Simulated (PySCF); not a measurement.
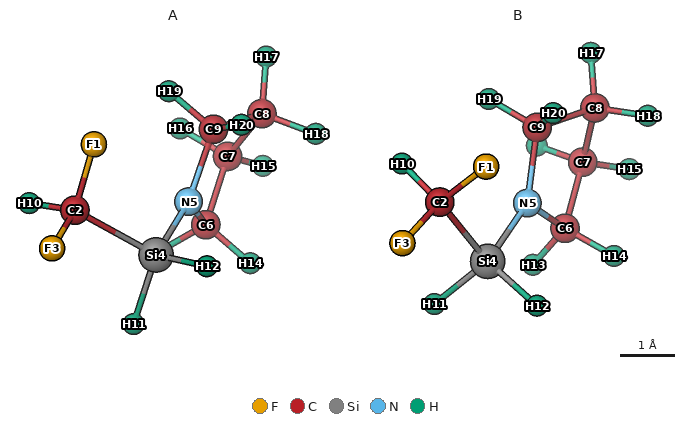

Two geometries of C5H11F2NSi, drawn at one scale. One is the start of a relaxation, the other its converged end. Style: ball-and-stick. Shown from a free direction.

These are results of PBE0-D3(BJ)/def2-SVP geometry optimisation, gas phase in PySCF, not measurements. 

### Which geometry has the lower energy?

Structure A is the relaxed one. The start comes from GFN2-xTB. Its atoms were then displaced at random by about 0.01 Å. Over 19 geometry steps the energy falls by 17.7 kJ/mol. The atom that moves furthest after the best rigid fit is F1 (1.15 Å). By element the largest moves are F 1.15 Å, H 1.04 Å, C 0.47 Å, Si 0.36 Å, N 0.15 Å. Some distances before and after: Si4–H12 1.459 → 1.498 Å, C9–H19 1.081 → 1.106 Å, Si4–H11 1.467 → 1.492 Å, C6–H13 1.080 → 1.103 Å. Among the angles between lasting bonds that change: Si4–N5–C9 127.9° → 122.4°, C2–Si4–N5 104.9° → 109.3°, Si4–N5–C6 121.6° → 125.7°. Among other motions, torsion angles change about Si4–N5 by about 45°.

The PBE0-D3(BJ)/def2-SVP geometry optimisation behind this (20 atoms in its input) took 7.2 min on one thread of Arm Neoverse V1, with a peak memory of 0.94 GiB. The host was shared with other jobs.
